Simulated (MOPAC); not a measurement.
Geometry relaxation, with input and output: WClOF$_{3}$ (part 1 of 2)

System: WClOF$_{3}$, SMILES [O]=[W]([F])([F])([F])[Cl].
Method: PM6-D3H4, closed shell, dispersion D3H4 (MOPAC 23.2.5).

The atoms were displaced at random from an optimised geometry.

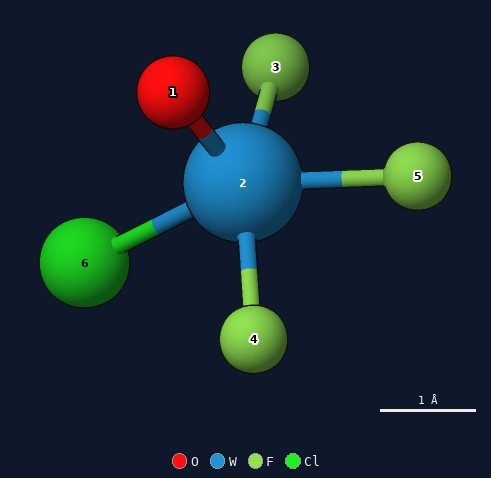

**Figure 1.** The structure as given in the input (ball-and-stick view, seen at a tilt; atoms are numbered from 1 in the order of the input). Sticks mark near contacts.

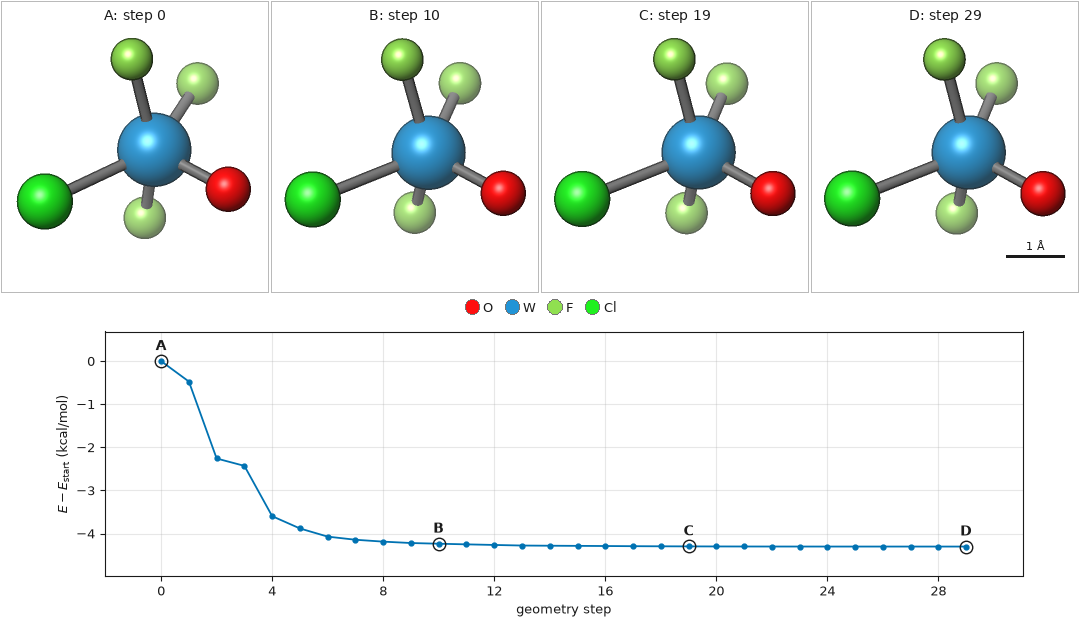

**Figure 2.** Frames of the relaxation (ball-and-stick view, seen at a tilt) above the curves, on which the letters mark them (steps are counted from 0).

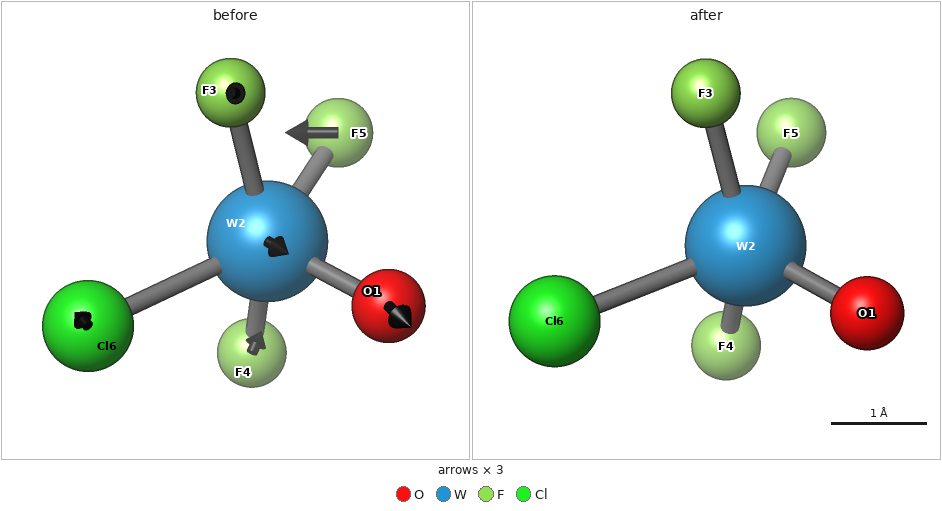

**Figure 3.** Before (left) and after (right) the relaxation, at one scale (ball-and-stick view, seen at a tilt). The black arrows give the displacements, magnified 3 times. F5 moves most after the best rigid fit: 0.19 Å. Largest moves by element: F 0.19 Å, O 0.16 Å, W 0.10 Å, Cl 0.08 Å. Distances before and after: O1–W2 1.694 → 1.741 Å, W2–Cl6 2.249 → 2.283 Å, W2–F3 1.863 → 1.841 Å, W2–F5 1.861 → 1.848 Å. Among the angles that change: F5–W2–Cl6 146.4° → 133.2°, O1–W2–F5 107.4° → 117.4°, F3–W2–F4 154.2° → 145.7°. The energy falls by 4.30 kcal/mol in 29 geometry steps. The largest force component goes from 2 to 0.00082 eV/Å. (Atoms are counted from 1 in the order of the input.)

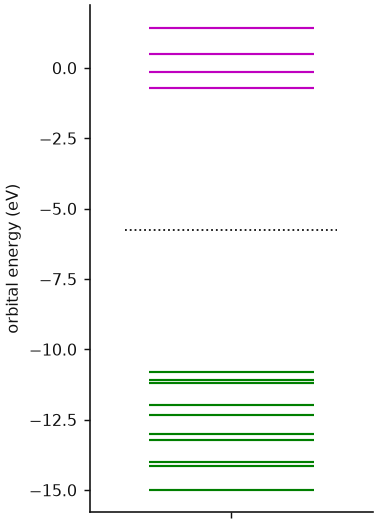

**Figure 4.** Orbital energies near the frontier; the dotted line parts filled from empty levels, and levels within 0.02 eV of each other stand side by side. Highest filled −10.82 eV, lowest empty −0.70 eV, 10.12 eV apart.

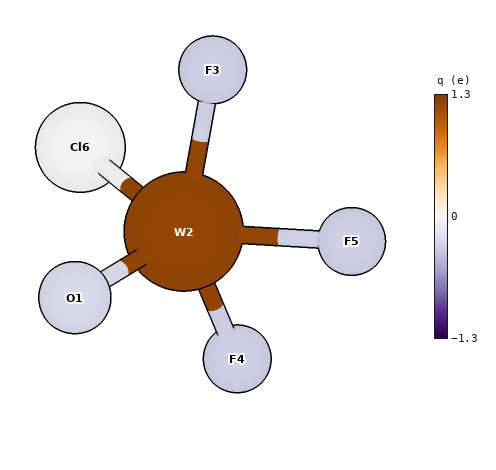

**Figure 5.** Mulliken charges, as the colour of each atom (ball-and-stick view, seen at a tilt; atoms are numbered from 1 in the order of the input). By element: O −0.25, W +1.19, F −0.31 and Cl −0.02 e.

The input and output of the run follow.

## Input file (calc.mop)
```
PM6-D3H4 SINGLET GRADIENTS CYCLES=300 DISP GNORM=0.05 MULLIK AUX(PRECISION=9) THREADS=1
optimise of ClF3OW
[O]=[W]([F])([F])([F])[Cl]
O     -0.312183    -1.621722     0.588849
W      0.035032    -0.076837    -0.014493
F      1.594102     0.398416     0.887759
F     -1.290122     0.154716    -1.281591
F      1.155248    -0.292950    -1.484902
Cl    -1.086130     1.372543     1.288747
```

Command:
```bash
mopac calc.mop
```

## What the program printed
```
MOPAC v23.2.5
PM6-D3H4 CALCULATION RESULTS

 *  PM6-D3H4   - CORRECT DISPERSION AND HYDROGEN BOND TERMS USING THE D3H4 METHOD
 *  SINGLET    - SPIN STATE DEFINED AS A SINGLET
 *  THREADS=1  - MULTI-THREADING NOT USED
 *  CYCLES=    - DO A MAXIMUM OF 300 STEPS
 *  GNORM      - EXIT WHEN GRADIENT NORM DROPS BELOW 0.050
 *  AUX        - OUTPUT AUXILIARY INFORMATION
 *  GRADIENTS  - ALL GRADIENTS TO BE PRINTED
 *  DISP       - PRINT DISPERSION AND HYDROGEN BOND ENERGIES
 *  MULLIK     - THE MULLIKEN ANALYSIS TO BE PERFORMED
PM6-D3H4 SINGLET GRADIENTS CYCLES=300 DISP GNORM=0.05 MULLIK AUX(PRECISION=9) THREADS=1
 optimise of ClF3OW
 [O]=[W]([F])([F])([F])[Cl]
   ATOM   CHEMICAL          X               Y               Z
  NUMBER   SYMBOL      (ANGSTROMS)     (ANGSTROMS)     (ANGSTROMS)

     1       O         -0.31218300  *  -1.62172200  *   0.58884900  *
     2       W          0.03503200  *  -0.07683700  *  -0.01449300  *
     3       F          1.59410200  *   0.39841600  *   0.88775900  *
     4       F         -1.29012200  *   0.15471600  *  -1.28159100  *
     5       F          1.15524800  *  -0.29295000  *  -1.48490200  *
     6      Cl         -1.08613000  *   1.37254300  *   1.28874700  *

          CARTESIAN COORDINATES

    NO.       ATOM           X           Y           Z

     1         O         -0.3122     -1.6217      0.5888
     2         W          0.0350     -0.0768     -0.0145
     3         F          1.5941      0.3984      0.8878
     4         F         -1.2901      0.1547     -1.2816
     5         F          1.1552     -0.2930     -1.4849
     6        Cl         -1.0861      1.3725      1.2887

           Empirical Formula: O W F3 Cl  =     6 atoms

      MOLECULAR POINT GROUP   :   Cs

 SINGLET STATE CALCULATION

      RHF CALCULATION, NO. OF DOUBLY OCCUPIED LEVELS = 20

          Geometry optimization using EF

          DIAGONAL MATRIX USED AS START HESSIAN

 CYCLE:     1 TIME:   0.008 TIME LEFT:  2.00D  GRAD.:    63.343 HEAT: -269.5685
 CYCLE:     2 TIME:   0.008 TIME LEFT:  2.00D  GRAD.:    76.457 HEAT: -270.0414
 CYCLE:     3 TIME:   0.008 TIME LEFT:  2.00D  GRAD.:    38.368 HEAT: -271.8266
 CYCLE:     4 TIME:   0.000 TIME LEFT:  2.00D  GRAD.:    57.556 HEAT: -271.9976
 CYCLE:     5 TIME:   0.008 TIME LEFT:  2.00D  GRAD.:    13.690 HEAT: -273.1648
 CYCLE:     6 TIME:   0.000 TIME LEFT:  2.00D  GRAD.:    12.985 HEAT: -273.4495
 CYCLE:     7 TIME:   0.000 TIME LEFT:  2.00D  GRAD.:     8.184 HEAT: -273.6392
 CYCLE:     8 TIME:   0.008 TIME LEFT:  2.00D  GRAD.:     4.487 HEAT: -273.7115
 CYCLE:     9 TIME:   0.000 TIME LEFT:  2.00D  GRAD.:     3.673 HEAT: -273.7553
 CYCLE:    10 TIME:   0.008 TIME LEFT:  2.00D  GRAD.:     3.314 HEAT: -273.7875
 CYCLE:    11 TIME:   0.000 TIME LEFT:  2.00D  GRAD.:     2.910 HEAT: -273.8038
 CYCLE:    12 TIME:   0.000 TIME LEFT:  2.00D  GRAD.:     2.524 HEAT: -273.8185
 CYCLE:    13 TIME:   0.008 TIME LEFT:  2.00D  GRAD.:     2.331 HEAT: -273.8322
 CYCLE:    14 TIME:   0.000 TIME LEFT:  2.00D  GRAD.:     1.874 HEAT: -273.8458
 CYCLE:    15 TIME:   0.008 TIME LEFT:  2.00D  GRAD.:     1.395 HEAT: -273.8501
 CYCLE:    16 TIME:   0.000 TIME LEFT:  2.00D  GRAD.:     1.192 HEAT: -273.8535
 CYCLE:    17 TIME:   0.008 TIME LEFT:  2.00D  GRAD.:     1.367 HEAT: -273.8571
 CYCLE:    18 TIME:   0.000 TIME LEFT:  2.00D  GRAD.:     1.460 HEAT: -273.8609
 CYCLE:    19 TIME:   0.000 TIME LEFT:  2.00D  GRAD.:     1.209 HEAT: -273.8637
 CYCLE:    20 TIME:   0.008 TIME LEFT:  2.00D  GRAD.:     0.901 HEAT: -273.8655
 CYCLE:    21 TIME:   0.000 TIME LEFT:  2.00D  GRAD.:     0.748 HEAT: -273.8670
 CYCLE:    22 TIME:   0.008 TIME LEFT:  2.00D  GRAD.:     0.605 HEAT: -273.8681
 CYCLE:    23 TIME:   0.000 TIME LEFT:  2.00D  GRAD.:     0.381 HEAT: -273.8687
 CYCLE:    24 TIME:   0.000 TIME LEFT:  2.00D  GRAD.:     0.285 HEAT: -273.8691
 CYCLE:    25 TIME:   0.008 TIME LEFT:  2.00D  GRAD.:     0.263 HEAT: -273.8693
 CYCLE:    26 TIME:   0.000 TIME LEFT:  2.00D  GRAD.:     0.180 HEAT: -273.8694
 CYCLE:    27 TIME:   0.000 TIME LEFT:  2.00D  GRAD.:     0.107 HEAT: -273.8694
 CYCLE:    28 TIME:   0.008 TIME LEFT:  2.00D  GRAD.:     0.101 HEAT: -273.8695
 CYCLE:    29 TIME:   0.000 TIME LEFT:  2.00D  GRAD.:     0.094 HEAT: -273.8695
 CYCLE:    30 TIME:   0.008 TIME LEFT:  2.00D  GRAD.:     0.035 HEAT: -273.8695

     GRADIENT =  0.03515 IS LESS THAN CUTOFF =  0.05000

 -------------------------------------------------------------------------------
 PM6-D3H4 SINGLET GRADIENTS CYCLES=300 DISP GNORM=0.05 MULLIK AUX(PRECISION=9) THREADS=1
 optimise of ClF3OW
 [O]=[W]([F])([F])([F])[Cl]

     GEOMETRY OPTIMISED USING EIGENVECTOR FOLLOWING (EF).
     SCF FIELD WAS ACHIEVED

                              PM6-D3H4 CALCULATION

          FINAL HEAT OF FORMATION =       -273.86952 KCAL/MOL =   -1145.87007 KJ/MOL

          TOTAL ENERGY            =     -49187.75800 KCAL/MOL = ELECTRONIC ENERGY + CORE-CORE REPULSION
          ENERGY OF ATOMS         =      48914.30062 KCAL/MOL
                              SUM =       -273.45738 KCAL/MOL
          DISPERSION ENERGY       =         -0.41214 KCAL/MOL
                              SUM =       -273.86952 KCAL/MOL = FINAL HEAT OF FORMATION

          TOTAL ENERGY            =      -2132.98307 EV
          ELECTRONIC ENERGY       =      -5370.28620 EV
          CORE-CORE REPULSION     =       3237.30314 EV
          COSMO AREA              =        125.63 SQUARE ANGSTROMS
          COSMO VOLUME            =        118.07 CUBIC ANGSTROMS

          GRADIENT NORM           =          0.03515          =       0.01435 PER ATOM
          IONIZATION POTENTIAL    =         10.820830 EV
          HOMO LUMO ENERGIES (EV) =        -10.821 -0.699
          NO. OF FILLED LEVELS    =         20
          MOLECULAR WEIGHT        =        292.2976         POINT GROUP:  Cs

          MOLECULAR DIMENSIONS (Angstroms)

            Atom       Atom       Distance
           Cl     6    F     5     3.79543
            F     4    F     3     3.51810
           Cl     6    O     1     2.55099

          SCF CALCULATIONS        =         32

          WALL-CLOCK TIME         =      0.109 SECONDS
          COMPUTATION TIME        =      0.111 SECONDS

       FINAL  POINT  AND  DERIVATIVES

   PARAMETER     ATOM    TYPE            VALUE        GRADIENT
      1          1  O    CARTESIAN X    -0.346424     -0.006543  KCAL/ANGSTROM
      2          1  O    CARTESIAN Y    -1.724655     -0.006148  KCAL/ANGSTROM
      3          1  O    CARTESIAN Z     0.665969      0.007021  KCAL/ANGSTROM
      4          2  W    CARTESIAN X     0.015005      0.013646  KCAL/ANGSTROM
      5          2  W    CARTESIAN Y    -0.150496      0.005965  KCAL/ANGSTROM
      6          2  W    CARTESIAN Z     0.015262     -0.006775  KCAL/ANGSTROM
      7          3  F    CARTESIAN X     1.590895     -0.018863  KCAL/ANGSTROM
      8          3  F    CARTESIAN Y     0.396776     -0.011193  KCAL/ANGSTROM
      9          3  F    CARTESIAN Z     0.794217      0.001348  KCAL/ANGSTROM
     10          4  F    CARTESIAN X    -1.207935      0.004757  KCAL/ANGSTROM
     11          4  F    CARTESIAN Y     0.163917      0.007104  KCAL/ANGSTROM
     12          4  F    CARTESIAN Z    -1.324588     -0.002819  KCAL/ANGSTROM
     13          5  F    CARTESIAN X     1.125190      0.006817  KCAL/ANGSTROM
     14          5  F    CARTESIAN Y    -0.074520      0.005161  KCAL/ANGSTROM
     15          5  F    CARTESIAN Z    -1.460471     -0.009378  KCAL/ANGSTROM
     16          6 Cl    CARTESIAN X    -1.053334      0.000185  KCAL/ANGSTROM
     17          6 Cl    CARTESIAN Y     1.443996     -0.000889  KCAL/ANGSTROM
     18          6 Cl    CARTESIAN Z     1.251247      0.010603  KCAL/ANGSTROM

   ATOM   CHEMICAL          X               Y               Z
  NUMBER   SYMBOL      (ANGSTROMS)     (ANGSTROMS)     (ANGSTROMS)

     1       O         -0.34642371  *  -1.72465492  *   0.66596917  *
     2       W          0.01500473  *  -0.15049603  *   0.01526227  *
     3       F          1.59089452  *   0.39677578  *   0.79421704  *
     4       F         -1.20793450  *   0.16391698  *  -1.32458750  *
     5       F          1.12519008  *  -0.07452009  *  -1.46047094  *
     6      Cl         -1.05333403  *   1.44399582  *   1.25124664  *

                             CARTESIAN COORDINATES

   1    O       -0.346423710    -1.724654925     0.665969174
   2    W        0.015004729    -0.150496032     0.015262270
   3    F        1.590894518     0.396775777     0.794217043
   4    F       -1.207934501     0.163916975    -1.324587500
   5    F        1.125190076    -0.074520090    -1.460470941
   6   Cl       -1.053334028     1.443995816     1.251246640

           Empirical Formula: O W F3 Cl  =     6 atoms

      MOLECULAR POINT GROUP   :   Cs

                  EIGENVALUES
 -40.56546 -39.87351 -39.68580 -28.91921 -24.89065 -18.77714 -16.90095 -16.50680
 -15.96559 -15.24654 -14.98874 -14.15644 -14.01002 -13.21868 -13.02182 -12.32635
 -11.99296 -11.21293 -11.09724 -10.82083  -0.69863  -0.15282   0.48738   1.42323
   1.67234   2.51056   2.58646   2.98607   4.82889  85.93820  85.93857  86.28662
  86.33199  86.50628

              NET ATOMIC CHARGES AND DIPOLE CONTRIBUTIONS

  ATOM NO.   TYPE          CHARGE      No. of ELECS.   s-Pop       p-Pop       d-Pop
    1          O          -0.204014        6.2040     1.67190     4.53212
    2          W           0.928515        5.0715     0.92060     1.17103     2.97985
    3          F          -0.272274        7.2723     1.90103     5.37125
    4          F          -0.272313        7.2723     1.90102     5.37129
    5          F          -0.281328        7.2813     1.90308     5.37825
    6         Cl           0.101414        6.8986     1.98814     4.90761     0.00284
 DIPOLE           X         Y         Z       TOTAL
 POINT-CHG.    -2.128     1.090     2.692     3.600
 HYBRID         1.208     0.375    -1.637     2.069
 SUM           -0.920     1.465     1.055     2.026

          ATOMIC ORBITAL ELECTRON POPULATIONS

     Atom    s        px        py        pz      x^2-y^2     xz        z^2       yz        xy
    1  O   1.67190   1.46646   1.60551   1.46015
    2  W   0.92060   0.36932   0.41478   0.38693   0.58097   0.52254   0.58467   0.63714   0.65453
    3  F   1.90103   1.74842   1.80823   1.81460
    4  F   1.90102   1.78728   1.81636   1.76765
    5  F   1.90308   1.80492   1.80362   1.76970
    6 Cl   1.98814   1.69245   1.55890   1.65626   0.00047   0.00039   0.00045   0.00085   0.00067

           MULLIKEN POPULATION ANALYSIS

        MULLIKEN POPULATIONS AND CHARGES

      NO.  ATOM   POPULATION      CHARGE
        1    O     6.247165     -0.247165
        2    W     4.808737      1.191263
        3    F     7.305045     -0.305045
        4    F     7.305084     -0.305084
        5    F     7.313526     -0.313526
        6   Cl     7.020442     -0.020442

 *                    *
 * JOB ENDED NORMALLY *
 *                    *

 TOTAL JOB TIME:             0.11 SECONDS

 == MOPAC DONE ==
```
